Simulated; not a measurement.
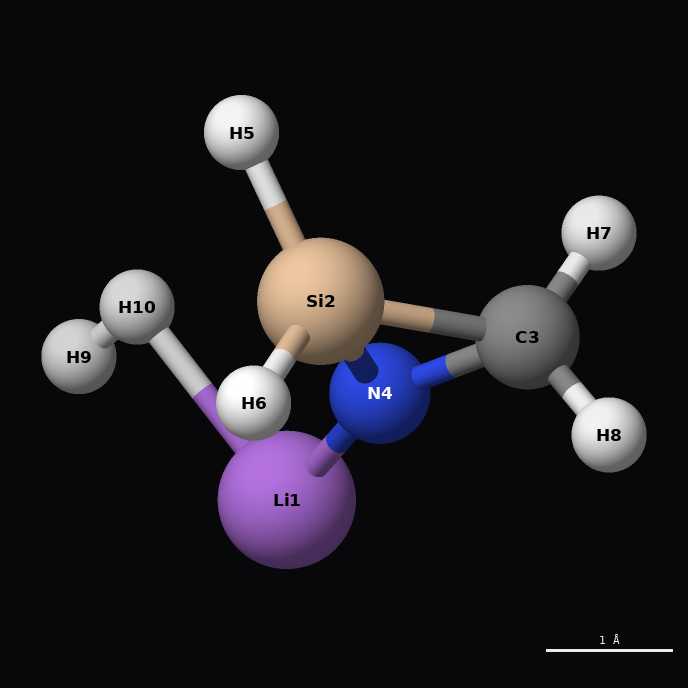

Orthographic view with a scale bar. Computed geometry: PBE0-D4/def2-TZVP optimisation. No frequency run is at hand to confirm it as a minimum.

Give an XYZ file in the frame of the picture: x to the right, y up, z towards the viewer, origin at the mean of the atomic positions.

```xyz
10
CH6LiNSi
Li  -0.45  -1.28  -1.61
Si  -0.18   0.31   1.17
C    1.47   0.02   0.47
N    0.29  -0.43  -0.31
H   -0.81   1.66   1.18
H   -0.72  -0.50   2.30
H    2.04   0.85   0.05
H    2.12  -0.76   0.87
H   -2.11  -0.13  -2.28
H   -1.65   0.26  -1.83
```

Run time: the PBE0-D4/def2-TZVP run behind this (10 atoms in its input) took 1.9 min of wall time on 2 threads of Intel Xeon Platinum 8175M. The host was shared, so the time is rough. The program was a development build.
